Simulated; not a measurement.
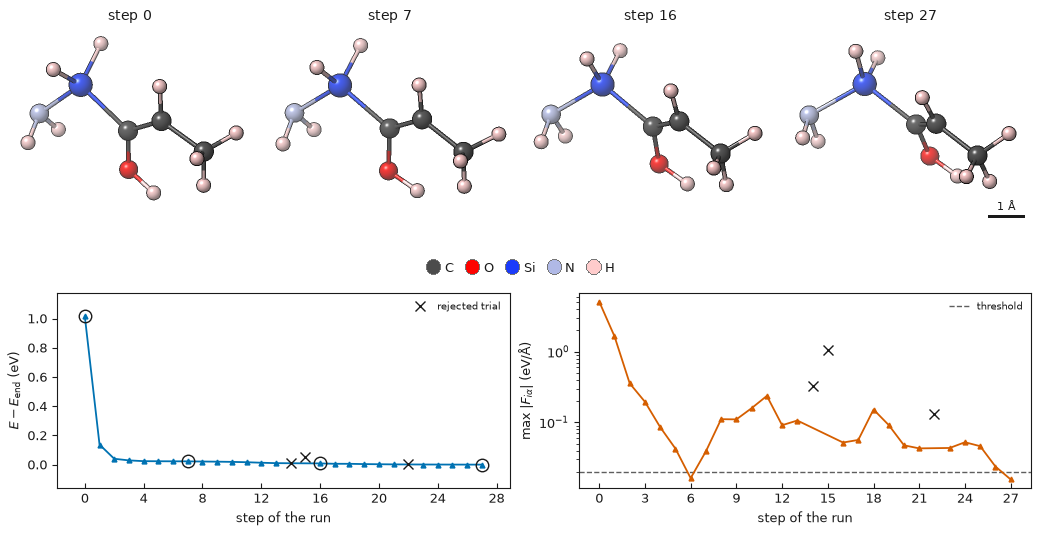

Frames of a relaxation of C3H9NOSi, marked on the history of the run. The picture is a ball-and-stick view, seen at a tilt.

The run prepares the start of a later molecular dynamics calculation, from a guessed geometry.

All numbers below come from an electronic-structure code, RKS revPBE-D4/STO-3G.

Input
```yaml
crystal:
  periodic: [false, false, false]
  atoms:
    - { symbol: C, position_ang: [0.4822, -2.2008, 1.2087] }
    - { symbol: C, position_ang: [0.6112, -0.7285, 0.7951] }
    - { symbol: C, position_ang: [-0.0881, -0.0231, -0.1534] }
    - { symbol: O, position_ang: [-0.9967, -0.5569, -0.9157] }
    - { symbol: Si, position_ang: [0.3352, 1.7869, -0.5032] }
    - { symbol: "N", position_ang: [-0.9277, 2.4113, -1.4661] }
    - { symbol: H, position_ang: [1.3928, -2.7024, 1.0337] }
    - { symbol: H, position_ang: [-0.3213, -2.6539, 0.6457] }
    - { symbol: H, position_ang: [0.1989, -2.1926, 2.306] }
    - { symbol: H, position_ang: [1.4033, -0.2215, 1.3857] }
    - { symbol: H, position_ang: [-1.2008, -1.5026, -0.6631] }
    - { symbol: H, position_ang: [1.6183, 1.9291, -1.2215] }
    - { symbol: H, position_ang: [0.295, 2.5988, 0.7561] }
    - { symbol: H, position_ang: [-1.0301, 1.765, -2.2343] }
    - { symbol: H, position_ang: [-1.794, 2.2405, -0.9443] }
basis:
  gaussian: { orbitals: STO-3G }
hamiltonian:
  xc: revpbe
  dispersion: d4
relax:
  f_tol: 0.02
  max_steps: 40
scf:
  lower_state_search: "off"
```

Launched with:
```bash
dft run input.yaml --threads 1 --pin off --max-ram 2048MiB --backend cpu --events-out ev --progress --plain --runs-dir out
```

What happens along the run?

Answer. After 24 accepted moves (27 points after the start) the energy has fallen by 1.014 eV. Largest force component: 5.1 eV/Å at the start, 0.016 eV/Å at the end. The line search rejected the trial steps at points 14, 15, 22 of the run, counted from 0. The forces were under the threshold at step 6 (counted from 0), but the run went on from there. H11 moves most after the best rigid fit: 0.89 Å. Largest moves by element: H 0.89 Å, O 0.86 Å, N 0.48 Å, C 0.33 Å, Si 0.26 Å. Near-neighbour distances that change, for instance: C3–O4 1.301 → 1.427 Å, Si5–N6 1.706 → 1.810 Å, N6–H14 1.009 → 1.070 Å, C1–H7 1.054 → 1.112 Å. Among the angles between lasting bonds that change: C3–O4–H11 112.5° → 103.1°, C3–Si5–N6 106.8° → 114.5°, H7–C1–H9 112.3° → 107.1°. Among other motions, groups turn about C3–Si5 by about 55°. The run took 83 s on 1 thread of Arm Neoverse V1, on a shared host, peak memory 0.14 GiB. From step 0 to 7: H14 moves most (0.18 Å), energy −0.992 eV. From step 7 to 16: O4 moves most (0.45 Å), energy −0.014 eV. From step 16 to 27: O4 moves most (0.42 Å), energy −0.008 eV.

Limits of the set-up: STO-3G is a minimal basis, so the numbers are rough.
